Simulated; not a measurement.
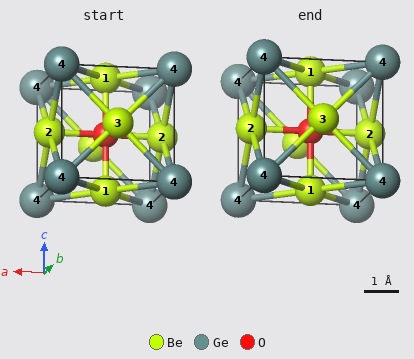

The structure of solid Be₃GeO (a generated structure, set up in Pm-3m) (coarse preliminary run) before (left) and after (right) a relaxation, at one scale.

Style: ball-and-stick. Shown: the cell of the calculation, from a free direction.

The calculation used DFT PBE, scalar-relativistic, plane waves, PAW. (plane-wave cutoff 420 eV; k-point mesh 6 × 6 × 6; occupations gaussian; smearing width 0.1 eV; no spin polarisation; cell and atoms relaxed; force threshold 0.05 eV/Å; at most 80 steps)

What changed between the two?

After 4 accepted moves (6 points after the start) the energy has fallen by 91.8 meV per atom. All forces vanish by symmetry, so only the cell relaxes. The pressure goes from 25.32 to 0.07 GPa. The SCF was repeated twice at an unchanged geometry on a basis and grid sized afresh for the cell, which shifted the energy by 5.2 meV per atom at most. The atoms keep their places relative to the cell (all moves are under 0.005 Å). The drawn cell changes as follows: a = b = c 3.457 → 3.631 Å (+5.0 %); the volume changes by +15.9 %. Among the contacts that change: Be–Ge 2.444 → 2.568 Å, Be–O 1.728 → 1.816 Å. The space group stays Pm-3m (No. 221).

The PBE cell relaxation behind this (5 atoms in its input) took 12 s of wall time on one thread (processor not recorded). The program was a development build.
